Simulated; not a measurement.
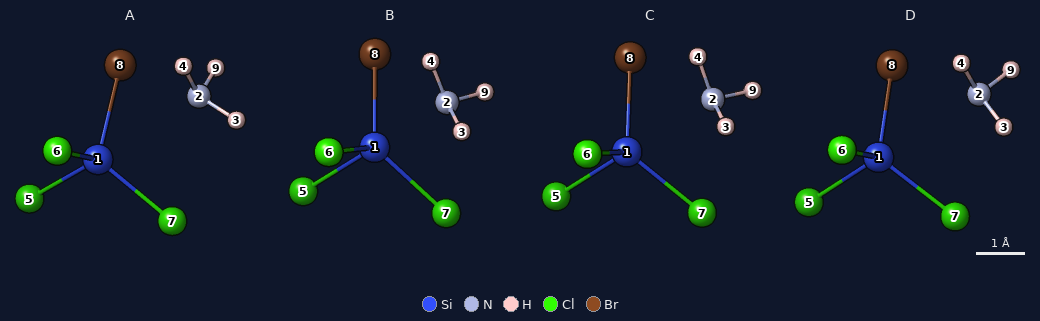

4 geometries from one relaxation of SiNH3BrCl3, in shuffled order. Style: ball-and-stick. Shown from a free direction.

The run was meant to prepare an end point of a later path (reaction) calculation, from a guessed geometry; whether the relaxed structure still is that end point isn't judged here.

Method: RKS B3LYP-D4/def2-SVP. Set-up: no spin polarisation; force threshold 0.03 eV/Å; at most 50 steps.

### Put them in the order of the run, from the start to the converged end.

A, D, C, B. They are steps 0, 5, 12, 16, at +15.6 kJ/mol, +8.88 kJ/mol, +7.15 kJ/mol relative to the last. The atom that moves furthest after the best rigid fit is H3 (0.79 Å). Largest moves by element: H 0.79 Å, Si 0.50 Å, Cl 0.45 Å, N 0.38 Å, Br 0.27 Å. Among the contacts that change: Si1–N2 3.018 → 2.147 Å, N2–Br8 3.189 → 2.936 Å, Si1–Cl6 2.050 → 2.104 Å, Si1–Cl5 2.065 → 2.110 Å. Among the angles between lasting bonds that change: Cl5–Si1–Cl6 105.6° → 97.1°, Cl5–Si1–Br8 104.1° → 96.8°, Cl7–Si1–Br8 112.8° → 118.8°. The energy falls by 15.6 kJ/mol in 14 accepted moves (16 points after the start). Largest force component: 0.57 eV/Å at the start, 0.023 eV/Å at the end. The line search rejected the trial steps at points 2, 6 of the run, counted from 0. The forces were under the threshold at step 7 (counted from 0), but the run went on from there.

Limits of the set-up: the start holds two separate molecules, 2.8 Å apart at their closest, whose relative position is a soft coordinate.

Cost: the B3LYP-D4/def2-SVP relaxation behind this (9 atoms in its input) took 50 s (wall time) on 4 threads of Arm Neoverse V2, with a peak memory of 0.41 GiB. Command: `dft run input.yaml --threads 4 --pin off --max-ram 5120MiB --backend cpu --events-out ev --progress --plain --runs-dir out`. The host was shared with other jobs. The program was a development build.
